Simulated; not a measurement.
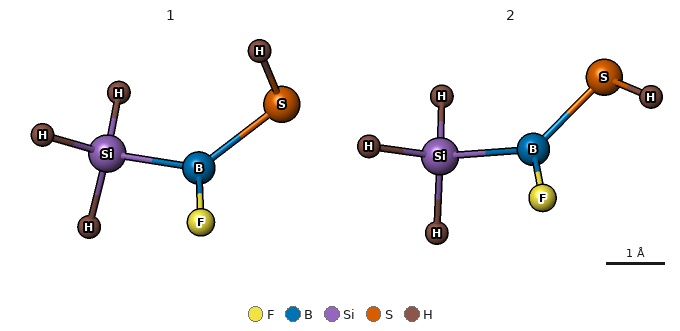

Two geometries of BSiH$_{4}$SF, drawn at one scale. One is the start of a relaxation, the other its converged end. A ball-and-stick model, seen at a tilt.

Computed with RKS PBE0/def2-SVP. (no spin polarisation; force threshold 0.015 eV/Å; at most 40 steps)

**Which one is relaxed?**

Structure 2 is the relaxed one. The run was meant to prepare an end point of a later path (torsion) calculation, from a guessed geometry; whether the relaxed structure still is that end point isn't judged here. The atom that moves furthest after the best rigid fit is an H atom (1.23 Å). By element the largest moves are H 1.23 Å, S 0.58 Å, F 0.43 Å, B 0.35 Å, Si 0.17 Å. Near-neighbour distances that change, for instance: B–Si 1.927 → 2.034 Å, B–F 1.419 → 1.331 Å, B–S 1.866 → 1.797 Å, H–Si 1.464 → 1.497 Å. Among the angles between lasting bonds that change: B–S–H 93.4° → 96.8°, Si–B–S 118.1° → 120.2°. Among other motions, groups turn about B–S by about 85°. The energy falls by 22.4 kcal/mol in 13 geometry steps. Largest force component: 2.9 eV/Å at the start, 0.0047 eV/Å at the end. Cost: 26 s on 1 thread of AMD EPYC 9R45 96-Core Processor (Zen 5) (shared host), peak memory 0.18 GiB.
